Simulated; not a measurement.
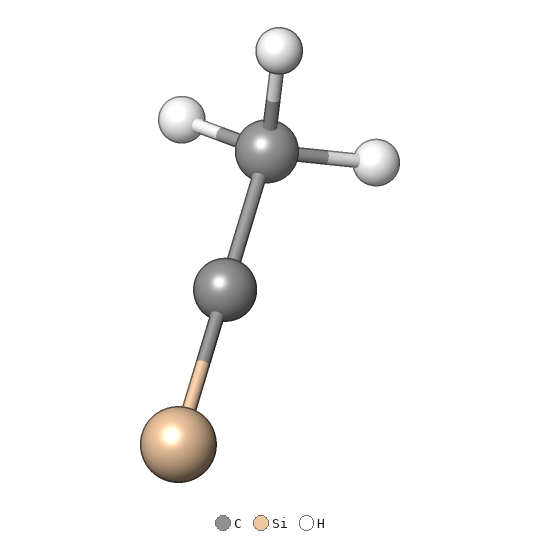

The species has charge −1 and is a spin singlet. The computed structure is the end point of a PBE0-D4/def2-TZVPD optimisation. No frequency run is at hand to confirm it as a minimum. Level of theory: RKS PBE0-D4/def2-TZVPPD.

What does the calculation give?

The species is C2H3Si(-).
- HOMO energy (Kohn–Sham orbital): −0.13 eV

Cost: the PBE0-D4/def2-TZVPPD run behind this (6 atoms in its input) needed 1.8 s on 2 threads of Arm Neoverse V2. The host was shared with other jobs. The program was a development build.
